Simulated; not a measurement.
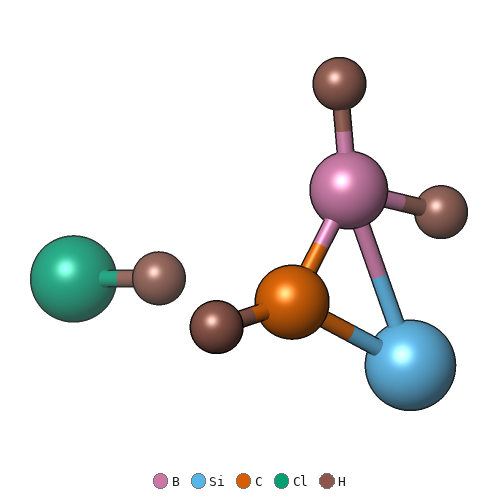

Computed geometry: PBE0-D4/def2-TZVP optimisation. No frequency run is at hand to confirm it as a minimum. Level of theory: RKS PBE0-D4/def2-TZVPP.

Give the LUMO energy (Kohn–Sham orbital) at this level.

−2.05 eV.

Estimate the dispersion correction.

−14.2 kJ/mol.

Estimate the HOMO energy (Kohn–Sham orbital).

−7.62 eV.

The PBE0-D4/def2-TZVPP run behind this (8 atoms in its input) took 3.4 s on 2 threads of Arm Neoverse V2. The host was shared, and the program was a development build.
